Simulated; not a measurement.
# Layer-resolved density of states of C/W(100)

The density of states of C/W(100), projected onto the atoms of each layer (PBE, 6 × 6 k-points in the plane). Symbols along the top name the layers, the dashed line is the Fermi level. The brightest or darkest 1 % of values share one colour.

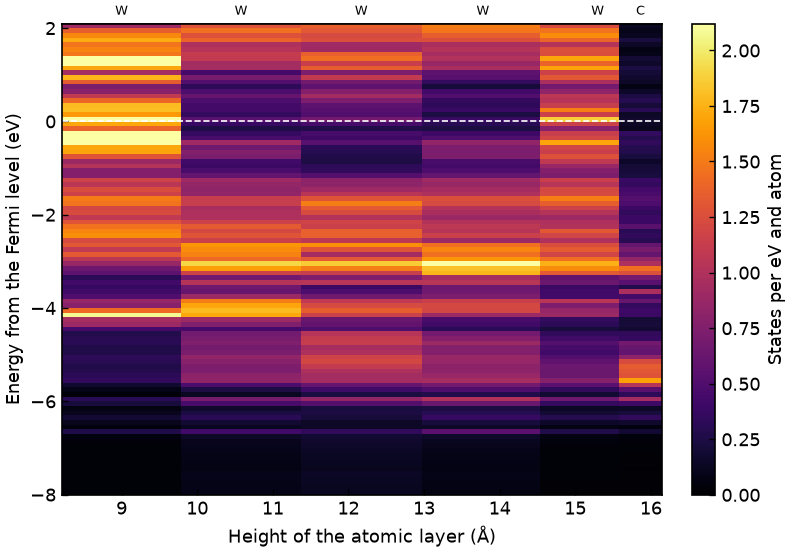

Within 1 eV of the Fermi level the W layer at 9.0 Å has the most states, 1.61 per eV and atom, and the C layer at 15.9 Å (one atom a cell, where full layers have four) the fewest, 0.21. There is one C atom to 39.9 Å² of surface. C sits on the upper face alone, in hollows; whether it would rather sit elsewhere isn't told here. The lower face is bare. Only some of the empty bands were computed, so the map stops below the last of them and may lack states near its top. Spin–orbit coupling is left out.

Cost of the run (relaxation of atoms and DOS, PBE, W20C, 21 atoms, k-mesh 6×6×1, cutoff 420 eV): 6.5 min of wall time on 4 threads of Arm Neoverse V1, shared host.
